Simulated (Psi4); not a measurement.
**UPBE0/aug-cc-pVDZ run of C2H5Si (SMILES C=C[SiH2])**

Aim: the energy change on altering one bond length of C2H5Si at UPBE0/aug-cc-pVDZ, from 2 runs. 

The results are computed with Psi4 1.11.

2 further runs of the same task are left out: 2 set aside as unsound or not needed.

## 1. The system as given

C2H5Si has 8 atoms, charge 0, and is taken as a doublet. SMILES: `C=C[SiH2]`. The shape is that of a PBE0-D4/def2-TZVP optimisation.

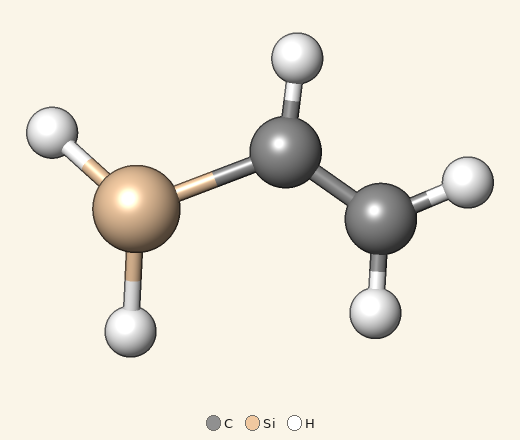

The structure, seen from a chosen angle (carbon grey, silicon light orange, hydrogen white).

## 2. Energy and forces at UPBE0/aug-cc-pVDZ

File input.dat:

```
memory 1600 mb

molecule {
  0 2
  C
  C 1 r2
  Si 2 r3 1 a3
  H 1 r4 2 a4 3 d4
  H 1 r5 4 a5 2 d5
  H 2 r6 1 a6 5 d6
  H 3 r7 2 a7 6 d7
  H 3 r8 7 a8 2 d8

  r2 = 1.338402
  r3 = 1.836518
  a3 = 124.05698
  r4 = 1.086257
  a4 = 121.7862
  d4 = 3.40309
  r5 = 1.085925
  a5 = 116.19139
  d5 = -179.64586
  r6 = 1.08902
  a6 = 118.03917
  d6 = -0.9762
  r7 = 1.487478
  a7 = 112.14523
  d7 = 165.1057
  r8 = 1.486586
  a8 = 112.23946
  d8 = 128.82476
  symmetry c1
}

set {
  reference uks
  puream true
  e_convergence 1e-09
  d_convergence 1e-08
  scf_type pk
  dft_radial_points 99
  dft_spherical_points 590
  maxiter 200
}

e = gradient("pbe0/aug-cc-pVDZ")
```

Started as:

```
psi4 input.dat output.dat -n 1
```

output.dat:

```text
Psi4 1.11 release

gradient() will perform analytic gradient computation.

   => Loading Basis Set <=

    Name: AUG-CC-PVDZ
    Role: ORBITAL
    Keyword: BASIS

         ---------------------------------------------------------
                                   SCF
                              UKS Reference
                        1 Threads,   1525 MiB Core
         ---------------------------------------------------------

  ==> Geometry <==

    Molecular point group: c1
    Full point group: C1

    Geometry (in Angstrom), charge = 0, multiplicity = 2:

       Center              X                  Y                   Z               Mass
    ------------   -----------------  -----------------  -----------------  -----------------
         C            0.019891938401     0.801816878955    -1.548253117158    12.000000000000
         C            0.019891938401     0.801816878955    -0.209851117158    12.000000000000
         SI           0.019891938401    -0.719703485174     0.818630358546    27.976926534650
         H           -0.034917701058    -0.119894657806    -2.120440163912     1.007825032230
         H            0.068531607575     1.721232567902    -2.124050025038     1.007825032230
         H            0.087016758727     1.760668038116     0.302070042272     1.007825032230
         H           -0.426145686710    -1.914253831900     0.052672979440     1.007825032230
         H           -0.720379144506    -0.563187426978     2.098255062408     1.007825032230

  Running in c1 symmetry.

  Rotational constants: A =      1.35512  B =      0.18587  C =      0.16565 [cm^-1]
  Rotational constants: A =  40625.36353  B =   5572.33895  C =   4965.98485 [MHz]
  Nuclear repulsion =   90.643224430172808

  Charge       = 0
  Multiplicity = 2
  Electrons    = 31
  Nalpha       = 16
  Nbeta        = 15

  ==> Algorithm <==

  SCF Algorithm Type is PK.
  DIIS enabled.
  MOM disabled.
  Fractional occupation disabled.
  Guess Type is SAD.
  Energy threshold   = 1.00e-09
  Density threshold  = 1.00e-08
  Integral threshold = 1.00e-12

  ==> Primary Basis <==

  Basis Set: AUG-CC-PVDZ
    Blend: AUG-CC-PVDZ
    Number of shells: 54
    Number of basis functions: 118
    Number of Cartesian functions: 124
    Spherical Harmonics?: true
    Max angular momentum: 2

  ==> DFT Potential <==

   => LibXC <=

    Version 7.1.2

   => Composite Functional: PBE0 <=

    PBE0 Hyb-GGA Exchange-Correlation Functional

    Deriv               =              1
    GGA                 =           TRUE
    Meta                =          FALSE

    Exchange Hybrid     =           TRUE
    MP2 Hybrid          =          FALSE

   => Exchange Functionals <=

    0.7500   Perdew, Burke & Ernzerhof

   => Exact (HF) Exchange <=

    0.2500               HF

   => Correlation Functionals <=

    1.0000   Perdew, Burke & Ernzerhof

   => LibXC Density Thresholds  <==

    XC_HYB_GGA_XC_PBEH:  1.00E-15

   => Molecular Quadrature <=

    Radial Scheme          =       TREUTLER
    Pruning Scheme         =           NONE
    Nuclear Scheme         =       TREUTLER

    Blocking Scheme        =         OCTREE
    BS radius alpha        =              1
    Pruning alpha          =              1
    Radial Points          =             99
    Spherical Points       =            590
    Total Points           =         448478
    Total Blocks           =           3196
    Max Points             =            256
    Max Functions          =            118
    Weights Tolerance      =       1.00E-15

  ==> Integral Setup <==

  Using in-core PK algorithm.
   Calculation information:
      Number of atoms:                   8
      Number of AO shells:              54
      Number of primitives:            138
      Number of atomic orbitals:       124
      Number of basis functions:       118

      Integral cutoff                 1.00e-12
      Number of threads:                 1

  Performing in-core PK
  Using 49301462 doubles for integral storage.
  We computed 1100590 shell quartets total.
  Whereas there are 1103355 unique shell quartets.

  ==> DiskJK: Disk-Based J/K Matrices <==

    J tasked:                  Yes
    K tasked:                  Yes
    wK tasked:                  No
    Memory [MiB]:             1029
    Schwarz Cutoff:          1E-12

  Cached 7.2% of DFT collocation blocks in 0.109 [GiB].

  Minimum eigenvalue in the overlap matrix is 6.2687989667E-05.
  Reciprocal condition number of the overlap matrix is 6.1306429446E-06.
    Using symmetric orthogonalization.

  ==> Pre-Iterations <==

  SCF Guess: Superposition of Atomic Densities via on-the-fly atomic UHF (no occupation information).

   -------------------------
    Irrep   Nso     Nmo
   -------------------------
     A        118     118
   -------------------------
    Total     118     118
   -------------------------

  ==> Iterations <==

                        Total Energy        Delta E     RMS |[F,P]|

   @UKS iter SAD:  -367.76203031260491   -3.67762e+02   0.00000e+00
   @UKS iter   1:  -367.90516399101699   -1.43134e-01   7.45905e-03 DIIS/ADIIS
   @UKS iter   2:  -366.25771534216346    1.64745e+00   1.38830e-02 DIIS/ADIIS
   @UKS iter   3:  -368.39399593626831   -2.13628e+00   9.97024e-04 DIIS/ADIIS
   @UKS iter   4:  -368.40658763818203   -1.25917e-02   8.52095e-04 DIIS/ADIIS
   @UKS iter   5:  -368.41403612461914   -7.44849e-03   3.68522e-04 DIIS/ADIIS
   @UKS iter   6:  -368.41531072895782   -1.27460e-03   1.37496e-04 DIIS/ADIIS
   @UKS iter   7:  -368.41560798280011   -2.97254e-04   3.44079e-05 DIIS
   @UKS iter   8:  -368.41562919742182   -2.12146e-05   1.25129e-05 DIIS
   @UKS iter   9:  -368.41563129299112   -2.09557e-06   3.47380e-06 DIIS
   @UKS iter  10:  -368.41563153311313   -2.40122e-07   1.04391e-06 DIIS
   @UKS iter  11:  -368.41563156923343   -3.61203e-08   5.29365e-07 DIIS
   @UKS iter  12:  -368.41563158436128   -1.51279e-08   2.42055e-07 DIIS
   @UKS iter  13:  -368.41563158862141   -4.26013e-09   1.17294e-07 DIIS
   @UKS iter  14:  -368.41563158954744   -9.26036e-10   2.52553e-08 DIIS
   @UKS iter  15:  -368.41563158957035   -2.29079e-11   1.07686e-08 DIIS
   @UKS iter  16:  -368.41563158957121   -8.52651e-13   2.66720e-09 DIIS
  Energy and wave function converged.

  ==> Post-Iterations <==

   Electrons on quadrature grid:
      Nalpha   =   16.0000011113 ; deviation = 1.111e-06
      Nbeta    =   15.0000005242 ; deviation = 5.242e-07
      Ntotal   =   31.0000016355 ; deviation = 1.636e-06

   @Spin Contamination Metric:   1.342071021E-02
   @S^2 Expected:                7.500000000E-01
   @S^2 Observed:                7.634207102E-01
   @S   Expected:                5.000000000E-01
   @S   Observed:                5.000000000E-01

    Orbital Energies [Eh]
    ---------------------

    Alpha Occupied:

       1A    -66.269807     2A    -10.249906     3A    -10.240933
       4A     -5.339764     5A     -3.677499     6A     -3.671998
       7A     -3.671682     8A     -0.799220     9A     -0.615009
      10A     -0.535751    11A     -0.474308    12A     -0.424099
      13A     -0.361282    14A     -0.341102    15A     -0.316492
      16A     -0.211659

    Alpha Virtual:

      17A     -0.017968    18A      0.000157    19A      0.014383
      20A      0.018448    21A      0.026008    22A      0.038071
      23A      0.040725    24A      0.049873    25A      0.062757
      26A      0.066614    27A      0.082396    28A      0.089975
      29A      0.096170    30A      0.107205    31A      0.113159
      32A      0.117830    33A      0.126803    34A      0.130339
      35A      0.146200    36A      0.157919    37A      0.170276
      38A      0.178710    39A      0.192853    40A      0.220106
      41A      0.225875    42A      0.254010    43A      0.272474
      44A      0.293260    45A      0.296764    46A      0.311961
      47A      0.328003    48A      0.329929    49A      0.332737
      50A      0.347055    51A      0.353501    52A      0.374882
      53A      0.403411    54A      0.407118    55A      0.414721
      56A      0.426742    57A      0.445225    58A      0.445338
      59A      0.456755    60A      0.473721    61A      0.482014
      62A      0.497722    63A      0.525707    64A      0.531565
      65A      0.542138    66A      0.553691    67A      0.565679
      68A      0.571735    69A      0.588865    70A      0.618766
      71A      0.623129    72A      0.656912    73A      0.677334
      74A      0.714566    75A      0.720045    76A      0.729963
      77A      0.770624    78A      0.799776    79A      0.829618
      80A      0.855376    81A      0.869154    82A      0.916909
      83A      1.004670    84A      1.012898    85A      1.074772
      86A      1.161497    87A      1.173053    88A      1.262328
      89A      1.338007    90A      1.358709    91A      1.376518
      92A      1.409014    93A      1.481827    94A      1.508425
      95A      1.559648    96A      1.629211    97A      1.662329
      98A      1.679322    99A      1.718429   100A      1.750072
     101A      1.772073   102A      1.783169   103A      1.813451
     104A      1.856628   105A      1.864799   106A      1.888502
     107A      1.933723   108A      1.951429   109A      2.048999
     110A      2.076133   111A      2.140223   112A      2.187378
     113A      2.266713   114A      2.411943   115A      2.467682
     116A      2.536544   117A      2.903358   118A      3.023809

    Beta Occupied:

       1A    -66.266707     2A    -10.246279     3A    -10.242490
       4A     -5.335531     5A     -3.669532     6A     -3.669206
       7A     -3.666874     8A     -0.794791     9A     -0.607761
      10A     -0.522730    11A     -0.469583    12A     -0.420639
      13A     -0.355071    14A     -0.336780    15A     -0.303307

    Beta Virtual:

      16A     -0.087800    17A     -0.001722    18A      0.003196
      19A      0.018636    20A      0.021751    21A      0.031135
      22A      0.051174    23A      0.053190    24A      0.054706
      25A      0.067737    26A      0.078554    27A      0.089051
      28A      0.095414    29A      0.103898    30A      0.112225
      31A      0.119096    32A      0.122780    33A      0.131001
      34A      0.139264    35A      0.153683    36A      0.163362
      37A      0.177000    38A      0.188985    39A      0.201861
      40A      0.223482    41A      0.231515    42A      0.266202
      43A      0.282448    44A      0.299680    45A      0.309153
      46A      0.318985    47A      0.332670    48A      0.335908
      49A      0.341381    50A      0.349764    51A      0.358905
      52A      0.384692    53A      0.408186    54A      0.413391
      55A      0.430826    56A      0.433942    57A      0.449003
      58A      0.452058    59A      0.465121    60A      0.487377
      61A      0.488308    62A      0.501611    63A      0.533886
      64A      0.539134    65A      0.548321    66A      0.560082
      67A      0.572740    68A      0.577693    69A      0.598478
      70A      0.624403    71A      0.627985    72A      0.664827
      73A      0.684886    74A      0.727715    75A      0.737140
      76A      0.742686    77A      0.782857    78A      0.804193
      79A      0.840695    80A      0.862083    81A      0.879396
      82A      0.919748    83A      1.009437    84A      1.015526
      85A      1.081309    86A      1.164447    87A      1.178442
      88A      1.265760    89A      1.344343    90A      1.362364
      91A      1.380393    92A      1.414132    93A      1.486525
      94A      1.508616    95A      1.561195    96A      1.632886
      97A      1.664671    98A      1.681981    99A      1.722682
     100A      1.752667   101A      1.773607   102A      1.787599
     103A      1.816052   104A      1.858321   105A      1.868271
     106A      1.890801   107A      1.937068   108A      1.956732
     109A      2.055719   110A      2.080973   111A      2.144387
     112A      2.191455   113A      2.269210   114A      2.413568
     115A      2.469283   116A      2.537060   117A      2.905475
     118A      3.025122

    Final Occupation by Irrep:
              A
    DOCC [    15 ]
    SOCC [     1 ]
    NA   [    16 ]
    NB   [    15 ]

  @UKS Final Energy:  -368.41563158957121

   => Energetics <=

    Nuclear Repulsion Energy =             90.6432244301728076
    One-Electron Energy =                -686.0744178010010046
    Two-Electron Energy =                 252.2507747445640973
    DFT Exchange-Correlation Energy =     -25.2352129633070881
    Empirical Dispersion Energy =           0.0000000000000000
    VV10 Nonlocal Energy =                  0.0000000000000000
    Total Energy =                       -368.4156315895712055

  UHF NO Occupations:
  HONO-2 :   14  A 1.9993586
  HONO-1 :   15  A 1.9943894
  HONO-0 :   16  A 1.0000000
  LUNO+0 :   17  A 0.0056106
  LUNO+1 :   18  A 0.0006414
  LUNO+2 :   19  A 0.0001917
  LUNO+3 :   20  A 0.0001685

Computation Completed

Properties will be evaluated at   0.000000,   0.000000,   0.000000 [a0]

Properties computed using the SCF density matrix

 Multipole Moments:

 ------------------------------------------------------------------------------------
     Multipole            Electronic (a.u.)      Nuclear  (a.u.)        Total (a.u.)
 ------------------------------------------------------------------------------------

 L = 1.  Multiply by 2.5417464519 to convert [e a0] to [Debye]
 Dipole X            :          0.9502559           -0.9613108           -0.0110549
 Dipole Y            :         -0.6100883            0.8135620            0.2034736
 Dipole Z            :          1.4687332           -1.6616220           -0.1928888
 Magnitude           :                                                    0.2805883

 ------------------------------------------------------------------------------------

	total time  =         64 seconds =       1.07 minutes

         ------------------------------------------------------------
                                   SCF GRAD
         ------------------------------------------------------------

  ==> Geometry <==

    Molecular point group: c1
    Full point group: C1

    Geometry (in Angstrom), charge = 0, multiplicity = 2:

       Center              X                  Y                   Z               Mass
    ------------   -----------------  -----------------  -----------------  -----------------
         C            0.019891938401     0.801816878955    -1.548253117158    12.000000000000
         C            0.019891938401     0.801816878955    -0.209851117158    12.000000000000
         SI           0.019891938401    -0.719703485174     0.818630358546    27.976926534650
         H           -0.034917701058    -0.119894657806    -2.120440163912     1.007825032230
         H            0.068531607575     1.721232567902    -2.124050025038     1.007825032230
         H            0.087016758727     1.760668038116     0.302070042272     1.007825032230
         H           -0.426145686710    -1.914253831900     0.052672979440     1.007825032230
         H           -0.720379144506    -0.563187426978     2.098255062408     1.007825032230

  Nuclear repulsion =   90.643224430172808

  ==> Basis Set <==

  Basis Set: AUG-CC-PVDZ
    Blend: AUG-CC-PVDZ
    Number of shells: 54
    Number of basis functions: 118
    Number of Cartesian functions: 124
    Spherical Harmonics?: true
    Max angular momentum: 2

  ==> DirectJKGrad: Integral-Direct SCF Gradients <==

    Gradient:                    1
    J tasked:                  Yes
    K tasked:                  Yes
    wK tasked:                  No
    Integrals threads:           1
    Schwarz Cutoff:          1E-12

  ==> DFT Potential <==

   => LibXC <=

    Version 7.1.2

   => Composite Functional: PBE0 <=

    PBE0 Hyb-GGA Exchange-Correlation Functional

    Deriv               =              1
    GGA                 =           TRUE
    Meta                =          FALSE

    Exchange Hybrid     =           TRUE
    MP2 Hybrid          =          FALSE

   => Exchange Functionals <=

    0.7500   Perdew, Burke & Ernzerhof

   => Exact (HF) Exchange <=

    0.2500               HF

   => Correlation Functionals <=

    1.0000   Perdew, Burke & Ernzerhof

   => LibXC Density Thresholds  <==

    XC_HYB_GGA_XC_PBEH:  1.00E-15

   => Molecular Quadrature <=

    Radial Scheme          =       TREUTLER
    Pruning Scheme         =           NONE
    Nuclear Scheme         =       TREUTLER

    Blocking Scheme        =         OCTREE
    BS radius alpha        =              1
    Pruning alpha          =              1
    Radial Points          =             99
    Spherical Points       =            590
    Total Points           =         448478
    Total Blocks           =           3196
    Max Points             =            256
    Max Functions          =            118
    Weights Tolerance      =       1.00E-15

  -Total Gradient:
     Atom            X                  Y                   Z
    ------   -----------------  -----------------  -----------------
       1       -0.000056744996     0.000121807603     0.006280299869
       2        0.000071334987    -0.001310643554    -0.004929646930
       3       -0.002484818519     0.002545199640    -0.002526808490
       4        0.000198858004     0.003906449843     0.002616721335
       5       -0.000146004848    -0.004042009194     0.002505831532
       6       -0.000317708524    -0.004180143052    -0.002431069257
       7        0.000997698392     0.003258373417     0.002013330301
       8        0.001737453318    -0.000299526968    -0.003527023003

	total time  =         15 seconds =       0.25 minutes

    Psi4 run time: 0:01:18.73
```

Run time: 80 s. Hardware: 1 thread of AMD EPYC 9R45 (Zen 5), shared host; peak memory 0.81 GiB.

(Continued in part 2 of 2.)
